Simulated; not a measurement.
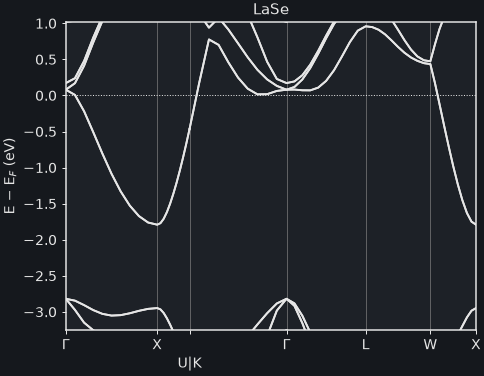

Band structure. Energies are counted from the Fermi level.

What lattice type does the k path imply?

Answer. A face-centred cubic lattice: the path Γ–X–U|K–Γ–L–W–X runs through the special points of its Brillouin zone.

System: LaSe, space group Fm-3m (No. 225), 2 atoms in the cell, rocksalt type; a = 4.28 Å, b = 4.28 Å, c = 4.28 Å, α = 60.00°, β = 60.00°, γ = 60.00°.

Level of theory: DFT PBE, spin-orbit coupling, plane waves, PAW, 8×8×8 k mesh, Gaussian smearing of 0.05 eV.

Does this material conduct, going by its bands?

Answer. A metal: 2 spinor bands cross the Fermi level along this path (the two partners of a degenerate pair count as two).

Which levels at Γ lie nearest to the Fermi level?

Answer. At Γ the nearest levels lie 2.82 eV below and 0.08 eV above the Fermi level.

Run time: the PBE single point with spin-orbit coupling behind this (2 atoms in its input) needed 12 s of wall time on 4 threads of Intel Xeon Platinum 8488C (Sapphire Rapids), with a peak memory of 0.72 GiB. The host was shared, so the time is rough. The program was a development build.
